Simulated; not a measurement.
Molecular dynamics of CH₁₁FN₂Si (part 2 of 3)

Continued. System: CH₁₁FN₂Si. Method: UHF/STO-3G. It belongs to a series of runs on one base structure; here: dynamics from the start.

Geometry of the input (Å):
```
Si -0.4953  0.6608  -1.0487
C  0.8231  -1.0598  -0.9053
H  -1.3885  -0.0857  -1.9804
H  0.1033  1.6814  -1.8963
N  -1.6566  0.8585  0.2143
H  0.7297  0.7730  1.2137
F  0.7242  1.5350  0.2792
H  0.4982  -0.8004  0.4328
N  0.5710  -0.4502  1.7211
H  0.8833  -1.0315  -1.9953
H  1.8677  -0.9654  -0.6053
H  0.4494  -2.0690  -0.7180
H  -1.5442  1.6157  0.8677
H  -2.6252  0.7416  -0.0240
H  1.3541  -0.8342  2.2238
H  -0.2942  -0.5698  2.2208
```

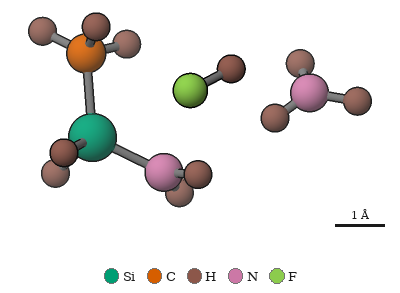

The geometry at step 120 of the log (ball-and-stick view, seen at a tilt).

### Output, continued
```
md step    87: t =    43.50 fs  T =  2114.6 K  F+E_penalty+E_count = -14552.58853654 eV  E_kin = 3.826594 eV  conserved = -14548.76194212 eV  (28 SCF iters)
md step    88: t =    44.00 fs  T =  2277.3 K  F+E_penalty+E_count = -14552.88546094 eV  E_kin = 4.121060 eV  conserved = -14548.76440088 eV  (29 SCF iters)
md step    89: t =    44.50 fs  T =  2350.1 K  F+E_penalty+E_count = -14553.01316834 eV  E_kin = 4.252866 eV  conserved = -14548.76030239 eV  (28 SCF iters)
md step    90: t =    45.00 fs  T =  2347.0 K  F+E_penalty+E_count = -14553.00662126 eV  E_kin = 4.247315 eV  conserved = -14548.75930650 eV  (27 SCF iters)
md step    91: t =    45.50 fs  T =  2272.2 K  F+E_penalty+E_count = -14552.87531331 eV  E_kin = 4.111927 eV  conserved = -14548.76338629 eV  (26 SCF iters)
md step    92: t =    46.00 fs  T =  2107.5 K  F+E_penalty+E_count = -14552.57806938 eV  E_kin = 3.813768 eV  conserved = -14548.76430130 eV  (27 SCF iters)
md step    93: t =    46.50 fs  T =  1879.7 K  F+E_penalty+E_count = -14552.14901721 eV  E_kin = 3.401666 eV  conserved = -14548.74735079 eV  (28 SCF iters)
md step    94: t =    47.00 fs  T =  1745.9 K  F+E_penalty+E_count = -14551.88032471 eV  E_kin = 3.159513 eV  conserved = -14548.72081173 eV  (27 SCF iters)
md step    95: t =    47.50 fs  T =  1890.7 K  F+E_penalty+E_count = -14552.14879298 eV  E_kin = 3.421443 eV  conserved = -14548.72735025 eV  (27 SCF iters)
md step    96: t =    48.00 fs  T =  2262.9 K  F+E_penalty+E_count = -14552.85693319 eV  E_kin = 4.095041 eV  conserved = -14548.76189198 eV  (26 SCF iters)
md step    97: t =    48.50 fs  T =  2605.5 K  F+E_penalty+E_count = -14553.49762776 eV  E_kin = 4.715094 eV  conserved = -14548.78253369 eV  (25 SCF iters)
md step    98: t =    49.00 fs  T =  2727.8 K  F+E_penalty+E_count = -14553.72089662 eV  E_kin = 4.936326 eV  conserved = -14548.78457077 eV  (44 SCF iters)
md step    99: t =    49.50 fs  T =  2590.3 K  F+E_penalty+E_count = -14553.46633502 eV  E_kin = 4.687530 eV  conserved = -14548.77880462 eV  (27 SCF iters)
md step   100: t =    50.00 fs  T =  2250.0 K  F+E_penalty+E_count = -14552.83651289 eV  E_kin = 4.071694 eV  conserved = -14548.76481926 eV  (27 SCF iters)
md step   101: t =    50.50 fs  T =  1857.5 K  F+E_penalty+E_count = -14552.09598425 eV  E_kin = 3.361340 eV  conserved = -14548.73464418 eV  (28 SCF iters)
md step   102: t =    51.00 fs  T =  1664.9 K  F+E_penalty+E_count = -14551.72414191 eV  E_kin = 3.012875 eV  conserved = -14548.71126741 eV  (28 SCF iters)
md step   103: t =    51.50 fs  T =  1826.2 K  F+E_penalty+E_count = -14552.04027824 eV  E_kin = 3.304792 eV  conserved = -14548.73548630 eV  (28 SCF iters)
md step   104: t =    52.00 fs  T =  2173.5 K  F+E_penalty+E_count = -14552.70566045 eV  E_kin = 3.933174 eV  conserved = -14548.77248693 eV  (29 SCF iters)
md step   105: t =    52.50 fs  T =  2417.1 K  F+E_penalty+E_count = -14553.15794782 eV  E_kin = 4.374003 eV  conserved = -14548.78394433 eV  (26 SCF iters)
md step   106: t =    53.00 fs  T =  2421.7 K  F+E_penalty+E_count = -14553.16295565 eV  E_kin = 4.382422 eV  conserved = -14548.78053361 eV  (25 SCF iters)
md step   107: t =    53.50 fs  T =  2193.8 K  F+E_penalty+E_count = -14552.74337739 eV  E_kin = 3.970016 eV  conserved = -14548.77336168 eV  (25 SCF iters)
md step   108: t =    54.00 fs  T =  1811.6 K  F+E_penalty+E_count = -14552.03385319 eV  E_kin = 3.278312 eV  conserved = -14548.75554119 eV  (25 SCF iters)
md step   109: t =    54.50 fs  T =  1452.3 K  F+E_penalty+E_count = -14551.35222449 eV  E_kin = 2.628086 eV  conserved = -14548.72413894 eV  (26 SCF iters)
md step   110: t =    55.00 fs  T =  1358.5 K  F+E_penalty+E_count = -14551.17222866 eV  E_kin = 2.458465 eV  conserved = -14548.71376404 eV  (25 SCF iters)
md step   111: t =    55.50 fs  T =  1598.8 K  F+E_penalty+E_count = -14551.63557713 eV  E_kin = 2.893204 eV  conserved = -14548.74237309 eV  (26 SCF iters)
md step   112: t =    56.00 fs  T =  1970.6 K  F+E_penalty+E_count = -14552.33444941 eV  E_kin = 3.566115 eV  conserved = -14548.76833465 eV  (26 SCF iters)
md step   113: t =    56.50 fs  T =  2252.0 K  F+E_penalty+E_count = -14552.84864471 eV  E_kin = 4.075350 eV  conserved = -14548.77329512 eV  (25 SCF iters)
md step   114: t =    57.00 fs  T =  2365.9 K  F+E_penalty+E_count = -14553.05196411 eV  E_kin = 4.281504 eV  conserved = -14548.77046040 eV  (25 SCF iters)
md step   115: t =    57.50 fs  T =  2319.4 K  F+E_penalty+E_count = -14552.96710820 eV  E_kin = 4.197334 eV  conserved = -14548.76977433 eV  (26 SCF iters)
md step   116: t =    58.00 fs  T =  2131.1 K  F+E_penalty+E_count = -14552.62412110 eV  E_kin = 3.856507 eV  conserved = -14548.76761417 eV  (28 SCF iters)
md step   117: t =    58.50 fs  T =  1858.9 K  F+E_penalty+E_count = -14552.11217969 eV  E_kin = 3.363952 eV  conserved = -14548.74822728 eV  (28 SCF iters)
md step   118: t =    59.00 fs  T =  1688.5 K  F+E_penalty+E_count = -14551.77129186 eV  E_kin = 3.055568 eV  conserved = -14548.71572353 eV  (28 SCF iters)
md step   119: t =    59.50 fs  T =  1839.6 K  F+E_penalty+E_count = -14552.05262183 eV  E_kin = 3.328967 eV  conserved = -14548.72365464 eV  (27 SCF iters)
md step   120: t =    60.00 fs  T =  2246.2 K  F+E_penalty+E_count = -14552.83355282 eV  E_kin = 4.064739 eV  conserved = -14548.76881407 eV  (27 SCF iters)
md step   121: t =    60.50 fs  T =  2582.7 K  F+E_penalty+E_count = -14553.46736247 eV  E_kin = 4.673826 eV  conserved = -14548.79353642 eV  (25 SCF iters)
md step   122: t =    61.00 fs  T =  2624.3 K  F+E_penalty+E_count = -14553.54048008 eV  E_kin = 4.749099 eV  conserved = -14548.79138074 eV  (25 SCF iters)
md step   123: t =    61.50 fs  T =  2369.0 K  F+E_penalty+E_count = -14553.06006255 eV  E_kin = 4.287076 eV  conserved = -14548.77298682 eV  (24 SCF iters)
md step   124: t =    62.00 fs  T =  1983.0 K  F+E_penalty+E_count = -14552.32919610 eV  E_kin = 3.588556 eV  conserved = -14548.74064014 eV  (25 SCF iters)
md step   125: t =    62.50 fs  T =  1731.6 K  F+E_penalty+E_count = -14551.85163108 eV  E_kin = 3.133595 eV  conserved = -14548.71803580 eV  (25 SCF iters)
md step   126: t =    63.00 fs  T =  1775.8 K  F+E_penalty+E_count = -14551.94921330 eV  E_kin = 3.213641 eV  conserved = -14548.73557189 eV  (26 SCF iters)
md step   127: t =    63.50 fs  T =  1998.9 K  F+E_penalty+E_count = -14552.37982202 eV  E_kin = 3.617222 eV  conserved = -14548.76259969 eV  (26 SCF iters)
md step   128: t =    64.00 fs  T =  2188.5 K  F+E_penalty+E_count = -14552.72821559 eV  E_kin = 3.960439 eV  conserved = -14548.76777627 eV  (26 SCF iters)
md step   129: t =    64.50 fs  T =  2266.9 K  F+E_penalty+E_count = -14552.86249423 eV  E_kin = 4.102230 eV  conserved = -14548.76026469 eV  (25 SCF iters)
md step   130: t =    65.00 fs  T =  2268.5 K  F+E_penalty+E_count = -14552.85941528 eV  E_kin = 4.105188 eV  conserved = -14548.75422744 eV  (27 SCF iters)
md step   131: t =    65.50 fs  T =  2236.9 K  F+E_penalty+E_count = -14552.80219549 eV  E_kin = 4.048060 eV  conserved = -14548.75413563 eV  (27 SCF iters)
md step   132: t =    66.00 fs  T =  2180.8 K  F+E_penalty+E_count = -14552.70349139 eV  E_kin = 3.946435 eV  conserved = -14548.75705653 eV  (47 SCF iters)
md step   133: t =    66.50 fs  T =  2096.3 K  F+E_penalty+E_count = -14552.54748903 eV  E_kin = 3.793582 eV  conserved = -14548.75390665 eV  (29 SCF iters)
md step   134: t =    67.00 fs  T =  2032.3 K  F+E_penalty+E_count = -14552.41631511 eV  E_kin = 3.677699 eV  conserved = -14548.73861638 eV  (28 SCF iters)
md step   135: t =    67.50 fs  T =  2105.8 K  F+E_penalty+E_count = -14552.54175842 eV  E_kin = 3.810780 eV  conserved = -14548.73097843 eV  (28 SCF iters)
md step   136: t =    68.00 fs  T =  2354.9 K  F+E_penalty+E_count = -14553.01646878 eV  E_kin = 4.261605 eV  conserved = -14548.75486387 eV  (26 SCF iters)
md step   137: t =    68.50 fs  T =  2605.4 K  F+E_penalty+E_count = -14553.50180038 eV  E_kin = 4.714804 eV  conserved = -14548.78699647 eV  (25 SCF iters)
md step   138: t =    69.00 fs  T =  2620.2 K  F+E_penalty+E_count = -14553.53636337 eV  E_kin = 4.741683 eV  conserved = -14548.79468078 eV  (25 SCF iters)
md step   139: t =    69.50 fs  T =  2346.9 K  F+E_penalty+E_count = -14553.01577536 eV  E_kin = 4.246973 eV  conserved = -14548.76880210 eV  (25 SCF iters)
md step   140: t =    70.00 fs  T =  1993.4 K  F+E_penalty+E_count = -14552.33708313 eV  E_kin = 3.607414 eV  conserved = -14548.72966891 eV  (26 SCF iters)
md step   141: t =    70.50 fs  T =  1841.0 K  F+E_penalty+E_count = -14552.05751121 eV  E_kin = 3.331559 eV  conserved = -14548.72595185 eV  (26 SCF iters)
md step   142: t =    71.00 fs  T =  1923.5 K  F+E_penalty+E_count = -14552.23475668 eV  E_kin = 3.480849 eV  conserved = -14548.75390816 eV  (27 SCF iters)
md step   143: t =    71.50 fs  T =  2043.7 K  F+E_penalty+E_count = -14552.46643465 eV  E_kin = 3.698415 eV  conserved = -14548.76801919 eV  (27 SCF iters)
md step   144: t =    72.00 fs  T =  2064.4 K  F+E_penalty+E_count = -14552.49779424 eV  E_kin = 3.735782 eV  conserved = -14548.76201231 eV  (28 SCF iters)
md step   145: t =    72.50 fs  T =  2001.2 K  F+E_penalty+E_count = -14552.37190328 eV  E_kin = 3.621361 eV  conserved = -14548.75054181 eV  (30 SCF iters)
md step   146: t =    73.00 fs  T =  1933.6 K  F+E_penalty+E_count = -14552.24132517 eV  E_kin = 3.499096 eV  conserved = -14548.74222908 eV  (28 SCF iters)
md step   147: t =    73.50 fs  T =  1928.4 K  F+E_penalty+E_count = -14552.22889817 eV  E_kin = 3.489721 eV  conserved = -14548.73917698 eV  (29 SCF iters)
md step   148: t =    74.00 fs  T =  2012.6 K  F+E_penalty+E_count = -14552.38361750 eV  E_kin = 3.642070 eV  conserved = -14548.74154751 eV  (30 SCF iters)
md step   149: t =    74.50 fs  T =  2169.0 K  F+E_penalty+E_count = -14552.67391621 eV  E_kin = 3.925106 eV  conserved = -14548.74881043 eV  (29 SCF iters)
these checks for a lower state are left out or cut short: starts, cluster_reference, orbital_swaps, neighbouring_geometries, increment
585 factors; integrals over basis functions are off by at most 2.9e-5 eV
mean field -14552.99796125 eV, -534.8128106995 hartree, gradient 1.3e-5 eV, S^2 0.000000; 0 other end points of the search recorded, 0 dependent functions left out
the calculation of the forces begins
reference -14552.99796125 eV, -534.8128106995 hartree; 27, 27 occupied and 13, 13 virtual orbitals, 585 factors
585 factors; integrals over basis functions are off by at most 2.9e-5 eV
mean field evaluation 1152: about -14552.9980 eV, gradient 2.6e-5 eV
mean field -14552.99796125 eV, -534.8128106995 hartree, gradient 1.6e-5 eV, S^2 0.000000; 1 other end points of the search recorded, 0 dependent functions left out
the calculation of the forces begins
reference -14552.99796125 eV, -534.8128106995 hartree; 27, 27 occupied and 13, 13 virtual orbitals, 585 factors
md step   150: t =    75.00 fs  T =  2342.9 K  F+E_penalty+E_count = -14552.99796125 eV  E_kin = 4.239787 eV  conserved = -14548.75817402 eV  (46 SCF iters)
```

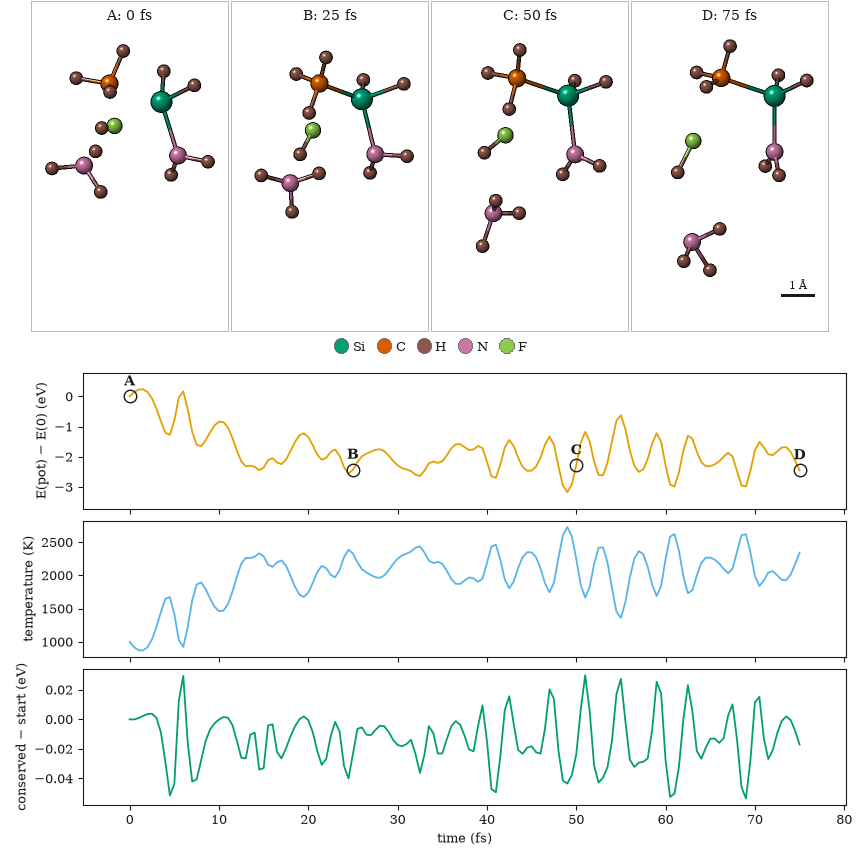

Frames of the molecular dynamics (ball-and-stick, seen at a tilt) above the curves, on which the letters mark them. The trajectory kept here has 151 frames over 75 fs. The temperature starts at 1000 K, ranges from 870 to 2728 K and averages 2107 K over the second half. The potential energy ends 2.447 eV below its first value. The conserved quantity stays within 0.083 eV. After an unweighted best fit of the last frame on the first, the root-mean-square displacement is 1.47 Å, and H8 has moved furthest (3.72 Å).

```
Total energy: -14552.99796125 eV, -534.8128106995 hartree
Atom 0 at    -0.948334     0.497781    -1.612433 Å, force     1.996083    -0.438279     2.687552 eV/Å
Atom 1 at     0.634873    -0.480013    -1.934561 Å, force     0.054666     0.857826    -2.948123 eV/Å
Atom 2 at    -1.922209    -0.070234    -2.428140 Å, force    -1.068506    -0.378347    -0.197742 eV/Å
Atom 3 at    -0.703524     1.843223    -2.020612 Å, force    -0.049863    -0.145502    -0.019451 eV/Å
Atom 4 at    -1.311354     0.537493     0.095244 Å, force    -0.645251     0.043302    -2.060169 eV/Å
Atom 5 at     1.611494     1.183904     1.569938 Å, force    -1.262208     2.275961    -6.055396 eV/Å
Atom 6 at     1.411116     1.575781     0.569336 Å, force     1.273010    -2.307083     6.147560 eV/Å
Atom 7 at    -0.208071     0.048774     4.084916 Å, force     3.037573    -1.205491    -3.432605 eV/Å
Atom 8 at     0.435866    -0.467268     3.267702 Å, force    -4.077281     2.756883     3.972598 eV/Å
Atom 9 at     0.545244    -0.664900    -3.001851 Å, force     0.375081     1.220340    -0.603039 eV/Å
Atom 10 at     1.526127     0.149300    -1.798517 Å, force    -0.563147    -0.768374     0.148736 eV/Å
Atom 11 at     0.854708    -1.506986    -1.742166 Å, force    -0.352436    -0.416468     2.448049 eV/Å
Atom 12 at    -1.008078     1.234221     0.723615 Å, force     0.895994     1.552125     0.369945 eV/Å
Atom 13 at    -1.722590    -0.175257     0.642490 Å, force    -0.723130    -1.571494     0.122707 eV/Å
Atom 14 at    -0.351561    -0.661211     2.626109 Å, force    -0.005550     0.245196    -1.027025 eV/Å
Atom 15 at     0.410980    -1.362428     3.749527 Å, force     1.114966    -1.720594     0.446405 eV/Å
Dipole moment:    -0.357295    -0.263116     0.390833 e Å
```

### Trajectory as extended XYZ (Å, eV, eV/Å), 13 of the 151 frames kept, from step=0 to step=150
```
16
Properties=species:S:1:pos:R:3:forces:R:3 step=0 time_fs=0.0 energy=-14550.55074 temperature=1000.0
Si   -0.4953    0.6608   -1.0487    1.6013  -1.0248   0.4250
C     0.8231   -1.0598   -0.9053   -0.7176   1.4041  -1.7356
H    -1.3885   -0.0857   -1.9804    1.0541   0.7191   0.8266
H     0.1033    1.6814   -1.8963   -0.5547  -0.5772   0.2231
N    -1.6566    0.8585    0.2143    0.9052  -0.1936  -0.3856
H     0.7297    0.7730    1.2137   -0.2133   0.7174  -2.4203
F     0.7242    1.5350    0.2792   -1.1368  -3.5687   2.1688
H     0.4982   -0.8004    0.4328   -0.0363   1.1641   5.8742
N     0.5710   -0.4502    1.7211    0.0678   2.0749  -6.7887
H     0.8833   -1.0315   -1.9953   -0.0287   0.0173   0.1405
H     1.8677   -0.9654   -0.6053   -0.2580  -0.2917   0.0066
H     0.4494   -2.0690   -0.7180    0.2594   0.2183   0.0404
H    -1.5442    1.6157    0.8677   -0.0571   0.5076   0.4154
H    -2.6252    0.7416   -0.0240   -0.7350  -0.0289  -0.1549
H     1.3541   -0.8342    2.2238    0.6466  -0.6943   0.6484
H    -0.2942   -0.5698    2.2208   -0.7968  -0.4438   0.7160
16
Properties=species:S:1:pos:R:3:forces:R:3 step=12 time_fs=6.0 energy=-14550.38183 temperature=922.9
Si   -0.5048    0.6516   -1.0738    2.6159  -4.1277   0.1936
C     0.8234   -1.0028   -0.9250   -4.5000   2.1078  -2.2920
H    -1.2738   -0.0558   -1.9714   -1.5265  -0.6967  -0.7845
H     0.0216    1.5521   -2.0170    0.4415   1.2100   0.5824
N    -1.6274    0.8242    0.2209   -1.0857   1.1678   1.6515
H     0.7475    0.9092    0.9126    0.2700  -5.6107   7.0830
F     0.7539    1.5283    0.3149   -0.2729   6.7133  -6.8579
H     0.6933   -0.5914    0.9012    3.1829  -4.8430 -16.7975
N     0.5322   -0.4550    1.7072    0.3168   4.4156  17.8669
H     0.6616   -1.2289   -1.9615    0.6249  -0.4497  -0.6998
H     1.8692   -0.9515   -0.8085    1.3345   0.5195   0.7520
H     0.4185   -1.8996   -0.4495    0.2454   0.6691   0.3337
H    -1.4485    1.4918    0.9738    0.4344  -0.0139  -0.2511
H    -2.6648    0.7774    0.1986    1.3278  -0.4187  -1.1705
H     1.2496   -0.7916    2.3617   -1.1430   0.0502  -0.4874
H    -0.4052   -0.5074    1.9628   -2.2659  -0.6930   0.8775
```

Run time: the run behind this (16 atoms in its input) needed 2.4 min (wall time) on one thread of Arm Neoverse V2. The command was `dft run input.yaml --threads 1 --pin off --max-ram 2048MiB --backend cpu --events-out ev --progress --plain --runs-dir out`. The host was shared with other jobs. The program was a development build.
